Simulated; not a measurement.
**Single-point calculation of ReBr2**

System: ReBr2 (P4/nmm, 6 atoms in the cell).
Method: DFT PBE, scalar-relativistic, plane waves, PAW, spin-polarised.

The structure was made by swapping elements on the sites of another compound; it need not be a known phase. It belongs to a series of runs on one base structure; here: Cu2Sb type (P4/nmm, No. 129). Figures and captions count atoms from 1; the log counts them from 0 in places.

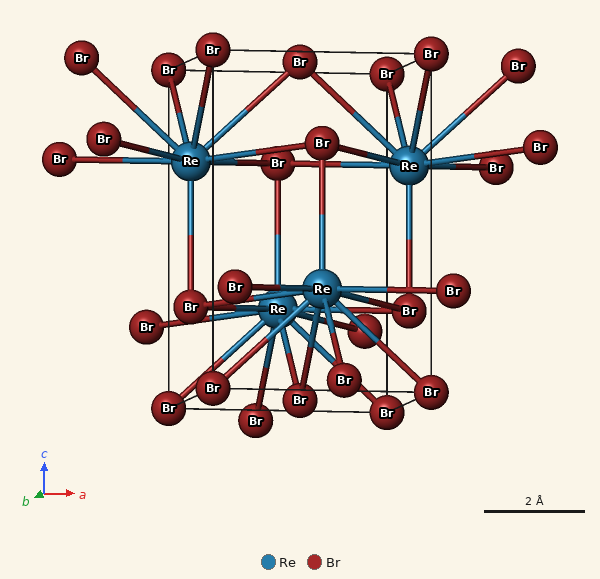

*The input geometry (ball-and-stick view of the cell of the calculation, seen at an oblique angle; bonded neighbours outside the cell are drawn too).*

### Input
```yaml
crystal:
  lattice:
    - [4.4701099585, 0.0, 0.0]
    - [0.0, 4.4701099585, 0.0]
    - [0.0, 0.0, 6.8205009412]
  atoms:
    - { symbol: Re, position: [0.0, 0.5, 0.7], spin: 1.0 }
    - { symbol: Re, position: [0.5, 0.0, 0.3], spin: 1.0 }
    - { symbol: Br, position: [0.0, 0.0, 0.0] }
    - { symbol: Br, position: [0.5, 0.5, 0.0] }
    - { symbol: Br, position: [0.0, 0.5, 0.27] }
    - { symbol: Br, position: [0.5, 0.0, 0.73] }
basis:
  ecutwfc: 420
kpoints:
  mp_grid: { grid: [4, 4, 4] }
hamiltonian:
  xc: pbe
scf:
  occupations: { method: gaussian, width: 0.1 }
  lower_state_search: "off"
output:
  forces: true
  stress: true
  eigenvalues: true
  populations: true
magnetization:
  spin_polarized: true
```

Machine: 1 thread of Arm Neoverse V1, 24 GiB of memory available, shared host.

Command:
```bash
dft run input.yaml --threads 1 --pin off --max-ram 2560MiB --backend cpu --events-out ev --progress --plain --runs-dir out
```

### The program's output
```
Engine: dft, aarch64-unknown-linux-gnu
Pseudopotentials: kind: paw
Pseudopotential: Re, paw, valence charge 15, recommended cutoff 420 eV (normal), Re.paw
Pseudopotential: Br, paw, valence charge 7, recommended cutoff 420 eV (normal), Br.paw
Functional definition: PBE
  parameter kappa = 0.804
  parameter beta = 0.06672455060314922
  exchange = pbe_x(kappa = kappa, mu = beta*pi^2/3)
  correlation = pbe_c(beta = beta)
Crystal: 6 atoms, lattice volume = 136.286 Å³
Basis set: ecut = 420 eV, 2671 PW (Γ), exchange–correlation on 60×60×96 points (8 copies of the dense FFT grid, shifted against one another)
Bands: 36, of which v1, the nominal top of the filled ones, is band 29 counted from 1 (28 counted from 0)
Symmetry: 16 space group operations
Space group: P4/nmm (ITA 129), of the structure as read, at distance tolerance 5.1e-5 Å
Magnetic group: BNS 129.411 (UNI 1071), of the structure as read, at distance tolerance 5.1e-5 Å
k-points: 18 of 64
Non-local potential: Re, projectors of the file, l = 0: 3, l = 1: 2, l = 2: 2, l = 3: 1
Non-local potential: Br, projectors of the file, l = 0: 2, l = 1: 2, l = 2: 2
PAW form: soft (Blöchl's): semilocal exchange-correlation on the pseudo side does not see the compensation charge
PAW one-centre angular grid: Re, 590 points (default); XC on 64 Gauss nodes
PAW one-centre angular grid: Br, 110 points (default); XC on 64 Gauss nodes
Initial density: superposition of atomic densities (chi_scale 0.1, normalization cell, long waves kept (reshape's long-wave potential 0.12 eV rms))
Starting moments: Σ|m| = 2 μB on 2 of 6 sites
Initial wavefunctions: pseudopotential atomic-orbital guess
Functional: x = pbe(κ = 0.804, μ = 0.2195149727645171), c = pbe(β = 0.06672455060314922)
SCF iter   1: F=—  HF=-32860.371540 eV  |F-HF|=—  |Δ(HF+E_count)|=         —  Δρ=6.36e-2 (↑5.03e-2 ↓6.36e-2)  dr2=5.50e1  dr2_m=2.99e-1  M=1.195 μB ∫|m|=1.415 μB  β_m=0.30  ethr=3.10e-3  ⟨swp⟩=6.0  Hψ=5130  notcnv=0
preconditioner: auto → Kerker (q_TF=auto, 2.366 Å⁻¹)  [metal: Δε(μ)=0.007 eV  Ē_g=5.992 eV  σ=0.100 eV  W_gap=0.04  n_scr=36 (ndim 8)  ℏωp=20.6 eV  f_vac=0.000  D(μ)=6.82/eV (n_scr^D=58)]
spin=Collinear: Kerker preconditioning applied to the charge; magnetization (m = ρ↑ − ρ↓) channel mixes plain (no charge-response kernel on spin).
SCF iter   2: F=—  HF=-32856.029356 eV  |F-HF|=—  |Δ(HF+E_count)|=    4.34e0  Δρ=1.72e-2 (↑1.72e-2 ↓1.02e-2)  dr2=1.58e0  dr2_m=1.10e-1  M=2.278 μB ∫|m|=2.297 μB  β_m=1.00  ethr=3.10e-3  ⟨swp⟩=3.1  Hψ=2626  notcnv=0  defer=41
SCF iter   3: F=—  HF=-32856.074133 eV  |F-HF|=—  |Δ(HF+E_count)|=   4.48e-2  Δρ=1.52e-2 (↑1.42e-2 ↓1.52e-2)  dr2=7.24e-1  dr2_m=1.99e-1  M=3.718 μB ∫|m|=3.728 μB  β_m=1.00  ethr=2.73e-3  ⟨swp⟩=1.9  Hψ=1705  notcnv=0  defer=17
SCF iter   4: F=—  HF=-32856.285162 eV  |F-HF|=—  |Δ(HF+E_count)|=   2.11e-1  Δρ=1.79e-2 (↑1.75e-2 ↓1.79e-2)  dr2=6.32e-2  dr2_m=3.82e-1  M=5.649 μB ∫|m|=5.654 μB  β_m=1.00  ethr=1.25e-3  ⟨swp⟩=2.0  Hψ=2029  notcnv=0  defer=17
SCF iter   5: F=—  HF=-32856.790709 eV  |F-HF|=—  |Δ(HF+E_count)|=   5.06e-1  Δρ=1.82e-2 (↑1.70e-2 ↓1.82e-2)  dr2=1.32e-1  dr2_m=3.69e-1  M=7.619 μB ∫|m|=7.621 μB  β_m=1.00  ethr=1.09e-4  ⟨swp⟩=10.2  Hψ=11269  notcnv=0  defer=44
automatic band count: the SCF goes on with 42 bands, as 36 were too few: the levels above may hold too much charge
SCF iter   6: F=—  HF=-32857.165466 eV  |F-HF|=—  |Δ(HF+E_count)|=   3.75e-1  Δρ=9.37e-3 (↑9.37e-3 ↓9.16e-3)  dr2=2.52e-2  dr2_m=1.00e-1  M=8.668 μB ∫|m|=8.672 μB  β_m=1.00  ethr=1.09e-4  ⟨swp⟩=2.0  Hψ=3045  notcnv=0  defer=162
SCF iter   7: F=—  HF=-32857.363988 eV  |F-HF|=—  |Δ(HF+E_count)|=   1.99e-1  Δρ=8.28e-3 (↑8.05e-3 ↓8.28e-3)  dr2=1.37e-1  dr2_m=6.85e-2  M=9.540 μB ∫|m|=9.544 μB  β_m=1.00  ethr=4.34e-5  ⟨swp⟩=2.0  Hψ=2385  notcnv=0  defer=162
SCF iter   8: F=—  HF=-32857.458496 eV  |F-HF|=—  |Δ(HF+E_count)|=   9.45e-2  Δρ=4.04e-3 (↑3.71e-3 ↓4.04e-3)  dr2=9.09e-2  dr2_m=9.37e-3  M=9.820 μB ∫|m|=9.825 μB  β_m=0.30  ethr=4.34e-5  ⟨swp⟩=2.1  Hψ=2563  notcnv=0  defer=171
Mixer restart at iter 8: flushing history
spin-set hold released at iteration 8 (site moments contracting): the magnetisation degrees of freedom join the quasi-Newton model from the next iteration; the mixer history was flushed
SCF iter   9: F=—  HF=-32857.488500 eV  |F-HF|=—  |Δ(HF+E_count)|=   3.00e-2  Δρ=2.94e-3 (↑2.91e-3 ↓2.94e-3)  dr2=4.86e-2  dr2_m=5.47e-3  M=9.826 μB ∫|m|=9.831 μB  β_m=0.65  ethr=4.34e-5  ⟨swp⟩=1.1  Hψ=1541  notcnv=0  defer=170
SCF iter  10: F=—  HF=-32857.521327 eV  |F-HF|=—  |Δ(HF+E_count)|=   3.28e-2  Δρ=5.40e-4 (↑5.16e-4 ↓5.40e-4)  dr2=2.82e-3  dr2_m=5.60e-5  M=9.841 μB ∫|m|=9.847 μB  β_m=0.81  ethr=4.34e-5  ⟨swp⟩=2.2  Hψ=2295  notcnv=0  defer=168
SCF iter  11: F=—  HF=-32857.521645 eV  |F-HF|=—  |Δ(HF+E_count)|=   3.17e-4  Δρ=2.08e-4 (↑1.87e-4 ↓2.08e-4)  dr2=6.52e-4  dr2_m=5.35e-6  M=9.843 μB ∫|m|=9.849 μB  β_m=0.90  ethr=4.86e-6  ⟨swp⟩=2.4  Hψ=1905  notcnv=0  defer=168
SCF iter  12: F=—  HF=-32857.521759 eV  |F-HF|=—  |Δ(HF+E_count)|=   1.14e-4  Δρ=7.05e-5 (↑6.14e-5 ↓7.05e-5)  dr2=5.50e-5  dr2_m=1.09e-6  M=9.844 μB ∫|m|=9.851 μB  β_m=0.95  ethr=1.12e-6  ⟨swp⟩=2.1  Hψ=1912  notcnv=0  defer=168
SCF iter  13: F=—  HF=-32857.521767 eV  |F-HF|=—  |Δ(HF+E_count)|=   8.67e-6  Δρ=2.16e-5 (↑1.79e-5 ↓2.16e-5)  dr2=4.12e-6  dr2_m=6.12e-8  M=9.844 μB ∫|m|=9.851 μB  β_m=0.98  ethr=9.48e-8  ⟨swp⟩=2.0  Hψ=1971  notcnv=0  defer=168
SCF iter  14: F=—  HF=-32857.521769 eV  |F-HF|=—  |Δ(HF+E_count)|=   1.62e-6  Δρ=5.64e-6 (↑5.08e-6 ↓5.64e-6)  dr2=1.89e-7  dr2_m=6.18e-9  M=9.844 μB ∫|m|=9.851 μB  β_m=0.99  ethr=7.11e-9  ⟨swp⟩=2.0  Hψ=1980  notcnv=0  defer=168
SCF iter  15: F=-32857.521769 eV  HF=-32857.521769 eV  |F-HF|=7.29e-9  |Δ(HF+E_count)|=   2.09e-7  Δρ=1.38e-6 (↑1.23e-6 ↓1.38e-6)  dr2=1.05e-8  dr2_m=2.42e-10  M=9.844 μB ∫|m|=9.851 μB  ethr=1.72e-10  ⟨swp⟩=10.9  Hψ=7007  notcnv=0
SCF 1 converged in 15 iterations: F = -32857.521769 eV  dr2 = 1.05e-8
  greatest PAW one-centre occupation: 1.000 electrons in one spin orbital (limit 2), on the Re atom at site 1 (counted from 0), in its partial waves of l = 1
```

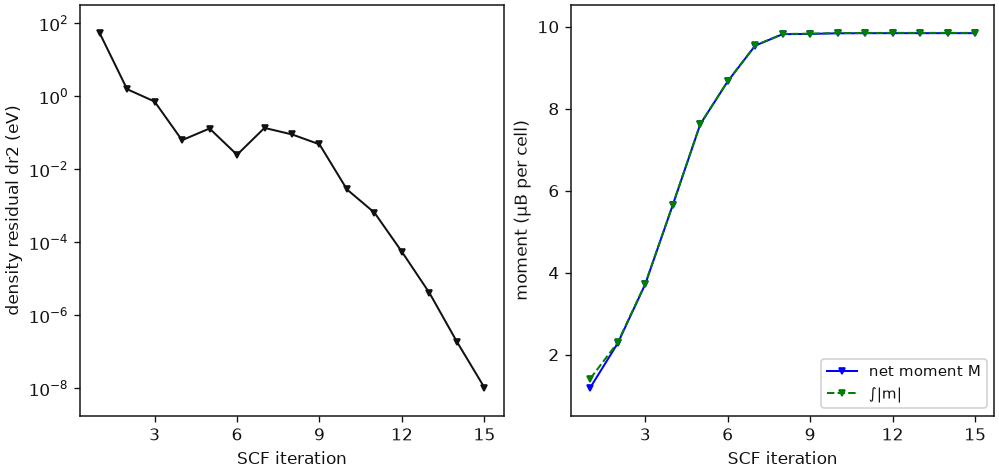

*Convergence of the self-consistent field: density residual dr2 and magnetic moment against the SCF iteration.*

The residual falls unevenly and jumps up by a factor of two or more 2 times on the way down. The net moment goes from 1.2 to 9.8 μB per cell.

```
SCF converged after 15 iterations
Magnetization: 9.8441 μB (33.9221 up, 24.0779 down)
Absolute magnetization: 9.8472 μB (∫|ρ↑−ρ↓|, with the PAW one-centre terms)
Spin contamination: 0.0722 ħ² per cell (⟨S²⟩ above its minimum at these occupations)
Per-site moments (μB) at R_I (Å): [(3.704902321166197, 1.20978635444535), (3.7049023211661978, 1.20978635444535), (0.19080420753343366, 1.1945933661135473), (0.1908042075334335, 1.1945933661135473), (0.1813277545939725, 1.1945933661135473), (0.18132775459397185, 1.1945933661135475)]
Free energy (F): -32857.521769 eV
Harris-Foulkes:  -32857.521769 eV  (|F-HF|=7.29e-9)
Internal energy: -32857.510238 eV  (E = F + TS)
E sigma→0 (E₀):  -32857.516004 eV
Entropy (-TS):   -0.011531 eV (-1.922 meV/atom)
Fermi energy:    10.234758 eV
--- Per-component energies (eV) ---
  E_band       = -473.716312
  E_kinetic    = 1611.911621
  E_local      = -3446.425075  (includes V_loc(G=0)·N_el)
  E_nonlocal   = 397.616159
  E_hartree    = 1156.647156
  E_xc         = -1856.842259
  E_vxc        = -1012.029886  (∫ρ·V_xc dr)
  E_paw        = -26310.694807  (= ΣΔE_a)
  E_vpaw       = -338.082509  (= ΣTr[D̂ρ^β])
  E_aug_tail   = -0.000159  (compensation charges beyond the density's cutoff)
  E_ewald      = -4409.722873
  E_smearing   = -0.011531  (= −TS)
  E_closure    = 0.000000  (closes the sum)
  Σ components = -32857.521769   (vs F -32857.521769, Δ=0.00e0)
--- Forces (eV/Å), atoms counted from 1 ---
  atom   1  Re     0.00000000     0.00000000     0.27489514
  atom   2  Re     0.00000000     0.00000000    -0.27489514
  atom   3  Br     0.00000000     0.00000000     0.00000000
  atom   4  Br     0.00000000     0.00000000    -0.00000000
  atom   5  Br     0.00000000     0.00000000     4.20176932
  atom   6  Br     0.00000000     0.00000000    -4.20176932
  max |Σ_I F_I| component: 8.88e-16 eV/Å
--- Stress (GPa, compression-positive) ---
       11.993820       0.000000       0.000000
        0.000000      11.993820       0.000000
        0.000000       0.000000       4.270052
  P = ⅓ Tr σ = 9.4192 GPa (94.192 kbar)
--- Band table (eV; the first three rows and the last of 36) ---
  k-point 0 ↑: bands = ["-70.8108", "-70.8107", "-32.9887", "-32.9887", "-32.9866", "-32.9866", "-32.9690", "-32.9654", "-7.4628", "-5.9274", "-4.7164", "-4.6614", "3.5919", "3.5919", "4.1207", "5.0645", "5.5837", "5.8394", "5.8394", "6.5541", "6.6575", "6.6575", "7.4517", "7.4517", "7.4856", "7.6181", "7.7252", "8.0638", "8.5066", "9.5857", "9.5857", "9.6705", "9.8257", "9.9841", "9.9841", "11.1658", "15.8802", "16.3412", "16.3412", "16.8505", "17.1164", "17.1164"]
  k-point 1 ↑: bands = ["-70.8108", "-70.8107", "-32.9887", "-32.9887", "-32.9867", "-32.9867", "-32.9688", "-32.9656", "-7.4302", "-5.9899", "-4.7161", "-4.6403", "3.5680", "3.5680", "4.2444", "4.9078", "5.5057", "5.6868", "5.6868", "6.3888", "7.0089", "7.0089", "7.6249", "7.6249", "7.6863", "7.7498", "7.7532", "8.0321", "8.8232", "9.3178", "9.3178", "9.5525", "9.5651", "9.6691", "9.6691", "11.7586", "14.6328", "16.5559", "16.7781", "16.7781", "16.9810", "17.1506"]
  k-point 2 ↑: bands = ["-70.8108", "-70.8107", "-32.9887", "-32.9887", "-32.9867", "-32.9867", "-32.9686", "-32.9657", "-7.3952", "-6.0535", "-4.7158", "-4.6203", "3.5450", "3.5450", "4.2708", "4.9870", "5.4366", "5.5821", "5.5821", "6.0659", "7.4339", "7.4339", "7.7703", "7.7703", "7.7895", "7.9036", "7.9922", "8.1360", "8.4453", "9.0974", "9.0974", "9.2284", "9.2284", "9.4086", "10.1003", "12.0519", "13.9433", "15.7140", "17.1574", "17.2006", "17.3341", "17.3341"]
  k-point 17 ↓: bands = ["-69.0024", "-69.0024", "-30.6202", "-30.6202", "-30.5824", "-30.5824", "-30.5799", "-30.5799", "-5.6829", "-5.6829", "-5.4170", "-5.4170", "3.1282", "3.1282", "3.8755", "3.8755", "6.5021", "6.5021", "7.5590", "7.5590", "7.9297", "7.9297", "9.0665", "9.0665", "10.5893", "10.5893", "11.3628", "11.3628", "11.5286", "11.5286", "11.6876", "11.6876", "11.8622", "11.8622", "12.0377", "12.0377", "15.6966", "15.6966", "17.7353", "17.7353", "18.0614", "18.0614"]
--- Löwdin populations: 6 sites ---
  site symbol       q [e]    m [muB]
     0     Re     14.2960     4.4363
     1     Re     14.2960     4.4363
     2     Br      7.2379     0.2303
     3     Br      7.2379     0.2303
     4     Br      7.2339     0.1881
     5     Br      7.2339     0.1881
  spilling = 0.008007 (of n_electrons = 58.000000)
```

### File populations.tsv
```
# site	symbol	l	j	q_up	q_dn
# orbitals = lowdin
# n_electrons = 58.000000
# spilling = 0.008007
0	Re	0_5S	-	0.998795	0.998546
0	Re	0_6S	-	0.480147	0.262627
0	Re	1_5P	-	2.999769	2.999532
0	Re	2_5D	-	4.887433	0.669181
1	Re	0_5S	-	0.998795	0.998546
1	Re	0_6S	-	0.480147	0.262627
1	Re	1_5P	-	2.999769	2.999532
1	Re	2_5D	-	4.887433	0.669181
2	Br	0_4S	-	0.993841	0.971927
2	Br	1_4P	-	2.740265	2.531868
3	Br	0_4S	-	0.993841	0.971927
3	Br	1_4P	-	2.740265	2.531868
4	Br	0_4S	-	0.993899	0.973477
4	Br	1_4P	-	2.717110	2.549393
5	Br	0_4S	-	0.993899	0.973477
5	Br	1_4P	-	2.717110	2.549393
```

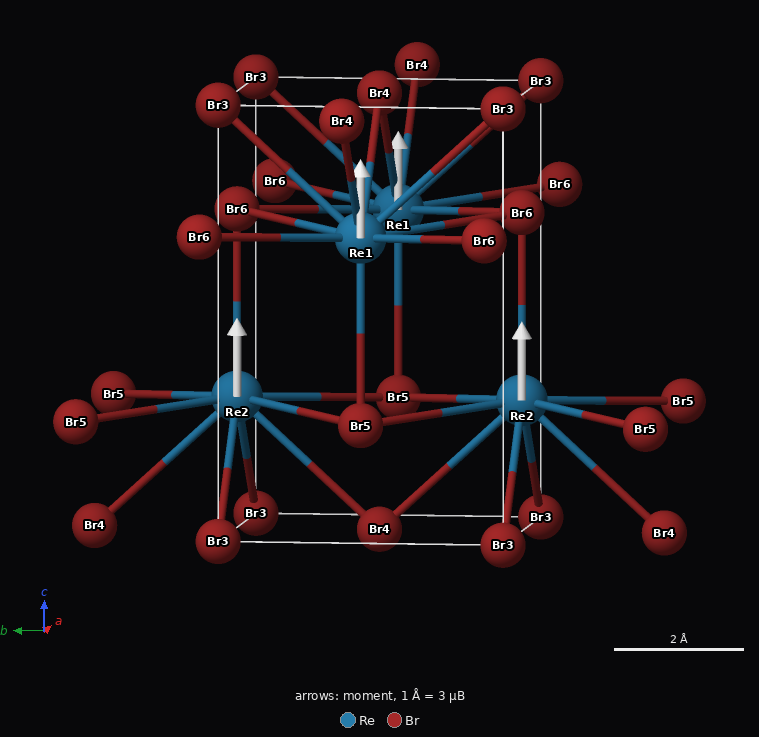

*Magnetic moments of the sites as white arrows (ball-and-stick view of the cell of the calculation, seen at an oblique angle; bonded neighbours outside the cell are drawn too; atoms are numbered from 1 in the order of the input); small moments hardly show. The run is collinear, so the axis drawn is arbitrary.*

Site moments: Re1, Re2 (3.70 μB); Br3, Br4 (0.19 μB); Br5, Br6 (0.18 μB). They are counted near the atoms and needn't add up to the moment of the cell.

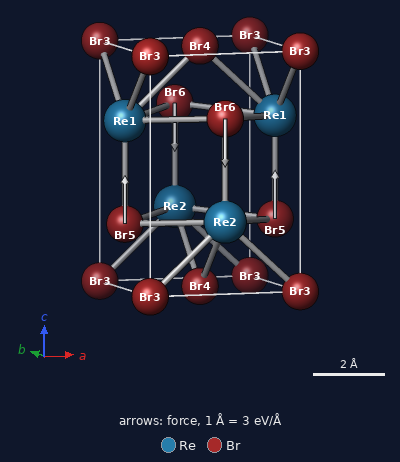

*Forces on the atoms as white arrows (ball-and-stick view of the cell of the calculation, seen slightly off an axis; atoms are numbered from 1 in the order of the input); the smallest are left out.*

The largest act on Br5, Br6 (4.20 eV/Å). The geometry is not a stationary point of this energy.

### Results in brief

| quantity | value |
| --- | --- |
| outcome | converged |
| space group (tolerance 0.01 Å) | P4/nmm (129) |
| electrons treated | 58 |
| free energy | −32857.5218 eV |
| Fermi energy | 10.235 eV |
| gap on the k-point mesh | none (metallic) |
| net moment of the cell | 9.84 μB |
| integrated absolute moment | 9.85 μB |
| pressure | 9.42 GPa |
| largest force (length of the vector) | 4.202 eV/Å |
| wall time | 25 s |
| peak memory | 0.45 GiB |

### Remarks

Spin–orbit coupling is left out, which matters for Re.
